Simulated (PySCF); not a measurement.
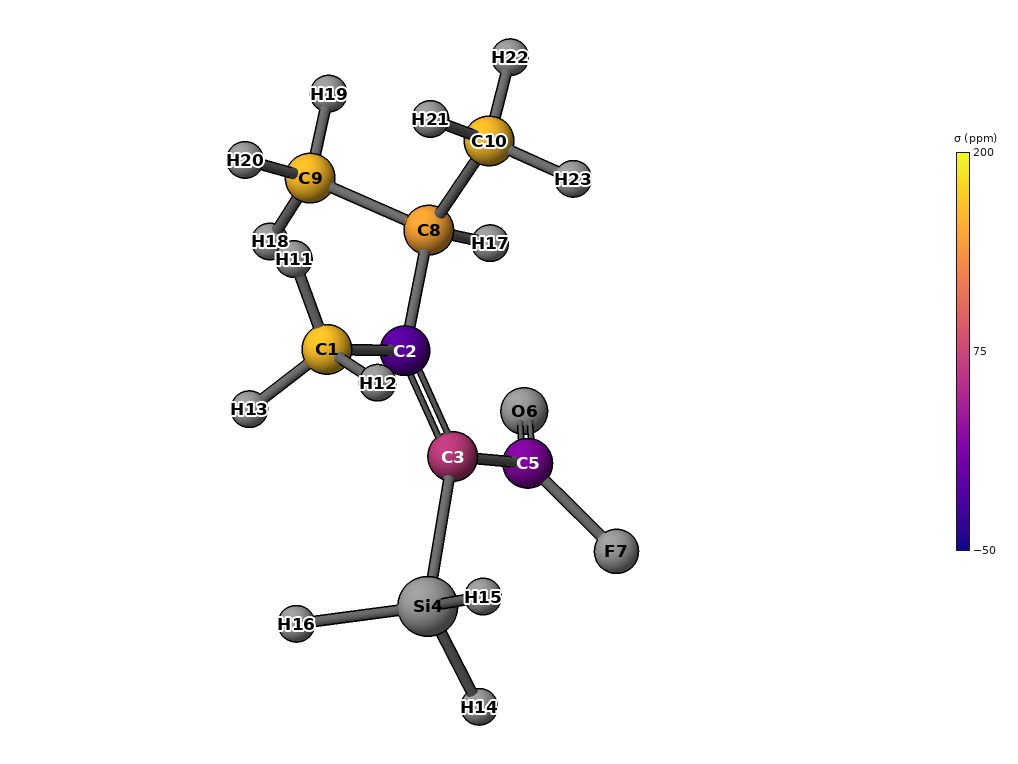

Atoms are coloured by their isotropic NMR shieldings (C only, the others grey). Computed geometry: GFN2-xTB optimisation. No frequency run is at hand to confirm it as a minimum. Method: GIAO PBE0/pcSseg-1 NMR shielding, non-relativistic, gas phase (PySCF 2.14.0).

**Which C atom is the most shielded (lowest chemical shift)?**

C1 (168.0 ppm).

**Which C atom is the least shielded (highest chemical shift)?**

C2 (−7.3 ppm).

**How wide is the range of C shifts?**

175.3 ppm.

List the isotropic NMR shieldings of the C atoms.

```csv
atom,σ (ppm)
C1,168.0
C2,−7.3
C3,66.9
C5,19.2
C8,149.6
C9,165.4
C10,165.0
```

The geometry is semi-empirical. Around Si such bond lengths and angles can be off by a tenth of an ångström or more and by several degrees, and values that hang on the shape move with them.

The PBE0/pcSseg-1 NMR shielding run behind this (23 atoms in its input) needed 3.5 min of wall time on one thread (processor not recorded).
